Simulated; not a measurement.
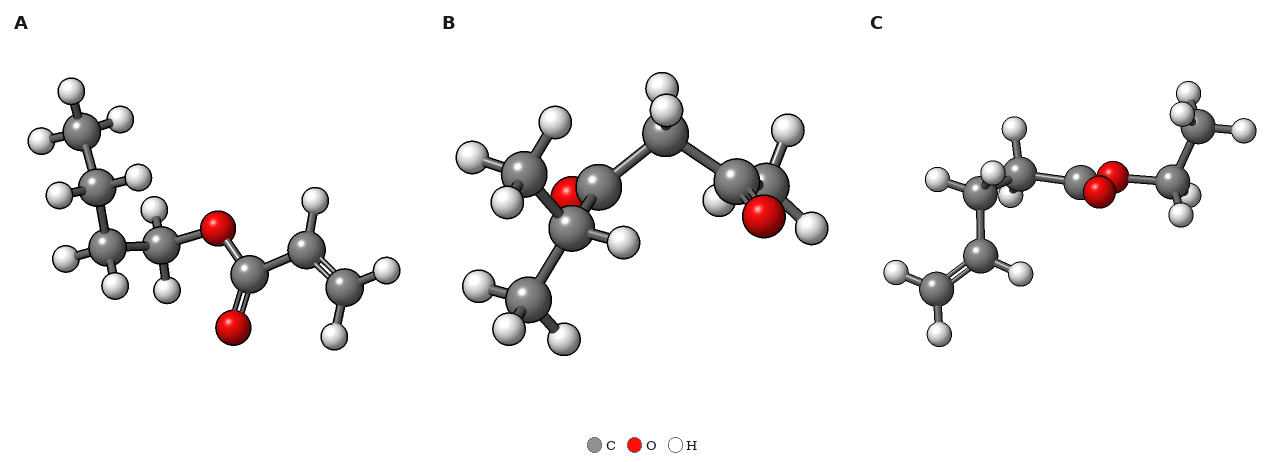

```sh
dft run in.yaml --threads 4 --pin off --events-out ev --progress --plain --max-ram 66560MiB --backend cuda --devices 0, --max-vram 37GiB
```

```yaml
crystal:
  periodic: [false, false, false]
  atoms:
    - {symbol: C, position_ang: [-1.908153, -0.079172, -3.370679]}
    - {symbol: C, position_ang: [-1.148438, 0.349251, -2.372655]}
    - {symbol: C, position_ang: [0.264282, -0.074966, -2.140171]}
    - {symbol: C, position_ang: [0.450103, -0.817440, -0.823213]}
    - {symbol: C, position_ang: [0.245930, 0.054206, 0.385950]}
    - {symbol: O, position_ang: [0.221070, 1.256880, 0.377184]}
    - {symbol: O, position_ang: [0.114657, -0.686819, 1.492556]}
    - {symbol: C, position_ang: [-0.028162, 0.027281, 2.727563]}
    - {symbol: C, position_ang: [1.313001, 0.423968, 3.293981]}
    - {symbol: H, position_ang: [-2.930857, 0.258825, -3.491459]}
    - {symbol: H, position_ang: [-1.531507, -0.780417, -4.109777]}
    - {symbol: H, position_ang: [-1.555106, 1.056681, -1.653799]}
    - {symbol: H, position_ang: [0.911253, 0.808121, -2.132629]}
    - {symbol: H, position_ang: [0.594132, -0.718596, -2.960033]}
    - {symbol: H, position_ang: [1.468356, -1.215735, -0.749398]}
    - {symbol: H, position_ang: [-0.218324, -1.678745, -0.750517]}
    - {symbol: H, position_ang: [-0.548650, -0.668239, 3.386788]}
    - {symbol: H, position_ang: [-0.658128, 0.902034, 2.558359]}
    - {symbol: H, position_ang: [1.951014, -0.451383, 3.431393]}
    - {symbol: H, position_ang: [1.817237, 1.131180, 2.634250]}
    - {symbol: H, position_ang: [1.176280, 0.903083, 4.266315]}
basis:
  gaussian: {orbitals: def2-TZVPP}
correlation: {method: ccsd_t}
output: {orbitals: {seedname: orbitals}}
```

Question: Which picture belongs to the input above?

Answer: C. The file holds C7H12O2, `C=CCCC(=O)OCC`.

Timing: 3 timed runs behind this (inputs of 21 atoms) needed 37 to 68 s of wall time each, on one NVIDIA H100 GPU, with 4 to 5 threads of AMD EPYC 7R13. Of these: CCSD(T)/def2-TZVPP single point, 42 s on one NVIDIA H100 GPU, with 4 threads. The hosts and some GPUs were shared, and the program was a development build.
